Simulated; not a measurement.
# Two runs on C$_{7}$H$_{5}$O$_{2}$Ru

System: C$_{7}$H$_{5}$O$_{2}$Ru (RuCp(CO)2), multiplicity 4.
Method of run 1: UKS PBE-D4/def2-TZVP.

The geometry comes from this level: PBE-D4/def2-SVP. Text and figures count atoms from 1; the logs count them from 0 in places.

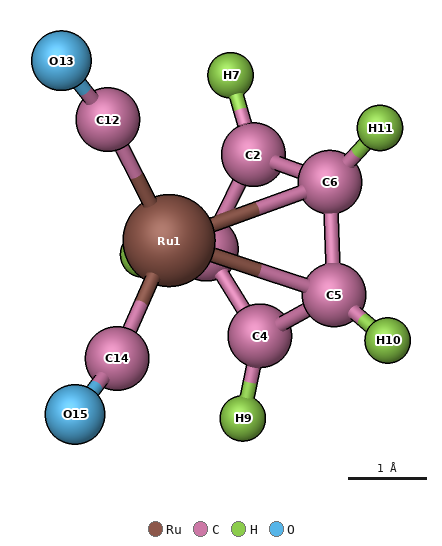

Figure 1. The structure (ball-and-stick view, seen at a tilt; atoms are numbered from 1 in the order of the input). Sticks mark near contacts. Bond lengths as drawn: C–C 1.42 to 1.45 Å, C–H 1.10 Å, C–O 1.17 Å and C–Ru 1.91 to 2.41 Å.

## Input, run 1
```yaml
crystal:
  periodic: [false, false, false]
  atoms:
    - {symbol: Ru, position_ang: [0.013255, 0.006818, -1.000044]}
    - {symbol: C, position_ang: [1.211168, -0.045576, 1.190359]}
    - {symbol: C, position_ang: [0.334050, -1.180684, 1.151170]}
    - {symbol: C, position_ang: [-1.022503, -0.712031, 1.151792]}
    - {symbol: C, position_ang: [-0.985162, 0.708175, 1.079662]}
    - {symbol: C, position_ang: [0.404190, 1.122579, 1.102574]}
    - {symbol: H, position_ang: [2.306818, -0.076374, 1.211080]}
    - {symbol: H, position_ang: [0.647544, -2.232869, 1.177173]}
    - {symbol: H, position_ang: [-1.922241, -1.338243, 1.139463]}
    - {symbol: H, position_ang: [-1.854513, 1.377264, 1.059104]}
    - {symbol: H, position_ang: [0.765171, 2.158723, 1.101988]}
    - {symbol: C, position_ang: [1.497288, 0.469524, -2.113790]}
    - {symbol: O, position_ang: [2.211002, 0.715365, -3.008546]}
    - {symbol: C, position_ang: [-1.451400, -0.400351, -2.160993]}
    - {symbol: O, position_ang: [-2.154666, -0.572322, -3.080981]}
basis:
  gaussian: {orbitals: def2-TZVP, initial_orbitals: start.molden}
magnetization: {spin_polarized: true, initial_magnetization: 3}
hamiltonian: {xc: pbe, dispersion: d4}
scf: {omitted_lower_state_checks: [starts]}
output: {orbitals: {seedname: orbitals}}
```

Launched with:
```bash
dft run in.yaml --threads 4 --pin off --events-out ev --progress --plain --max-ram 6963MiB
```

Hardware: 4 threads of Arm Neoverse V2, 23 GiB of memory available, shared host.

## Output (run 1)
```
Functional definition: PBE
  parameter kappa = 0.804
  parameter beta = 0.06672455060314922
  exchange = pbe_x(kappa = kappa, mu = beta*pi^2/3)
  correlation = pbe_c(beta = beta)
these checks for a lower state are left out or cut short: starts
2136 factors; their error is unknown
mean field evaluation 1: about -14008.5458 eV, gradient 9.1e0 eV
mean field evaluation 2: about -14008.8258 eV, gradient 3.9e-1 eV
mean field evaluation 4: about -14008.7982 eV, gradient 4.9e-1 eV
mean field evaluation 8: about -14008.7989 eV, gradient 1.5e-5 eV
mean field -14008.79892920 eV, -514.8138651432 hartree, gradient 1.5e-5 eV, S^2 3.756512; 0 other end points of the search recorded, 0 dependent functions left out
reference -14008.79899247 eV, -514.8138674684 hartree; 41, 38 occupied and 308, 311 virtual orbitals, 2136 factors
Total energy: -14009.31355112 eV, -514.8327771497 hartree
Checks for a lower state left out: starts
```

Run 2 used a changed input.

## The two runs side by side

| quantity | run 1 | run 2 |
| --- | --- | --- |
| outcome | converged | converged |
| total energy (hartree) | −514.832777 | −514.339566 |
| HOMO (eV) | −3.60 | −3.50 |
| LUMO (eV) | −4.71 | −4.61 |
| ⟨S²⟩ | 3.757 | 3.756 |
| basis functions | 349 | 182 |
| wall time (shared host) | 13 s | 13 s |

What was changed in the input?

The change (lines with − go, lines with + come):
```diff
-  gaussian: {orbitals: def2-TZVP, initial_orbitals: start.molden}
+  gaussian: {orbitals: def2-SVP, initial_orbitals: start.molden}
-scf: {omitted_lower_state_checks: [starts]}
```

The total energy of run 2 is 309.5 kcal/mol higher, which measures the change of settings and not a stability. The HOMO goes from −3.60 to −3.50 eV. The LUMO goes from −4.71 to −4.61 eV. Where the LUMO lies below the HOMO, the two belong to different spins, or the levels aren't filled from the bottom. The basis functions go from 349 to 182.

## Output (run 2)
```
Functional definition: PBE
  parameter kappa = 0.804
  parameter beta = 0.06672455060314922
  exchange = pbe_x(kappa = kappa, mu = beta*pi^2/3)
  correlation = pbe_c(beta = beta)
1981 factors; their error is unknown
mean field evaluation 1: about -13995.4563 eV, gradient 2.6e-1 eV
mean field evaluation 2: about -13995.3780 eV, gradient 2.1e-4 eV
mean field evaluation 4: about -13995.3780 eV, gradient 1.6e-5 eV
mean field evaluation 8: about -13991.2270 eV, gradient 3.1e1 eV
mean field evaluation 16: about -13995.3777 eV, gradient 2.7e-1 eV
mean field evaluation 32: about -13994.2530 eV, gradient 4.1e0 eV
mean field -13995.37798091 eV, -514.3206543907 hartree, gradient 1.6e-5 eV, S^2 3.756287; 7 other end points of the search recorded, 0 dependent functions left out
reference -13995.37804000 eV, -514.3206565621 hartree; 41, 38 occupied and 141, 144 virtual orbitals, 1981 factors
Total energy: -13995.89259864 eV, -514.3395662434 hartree
```
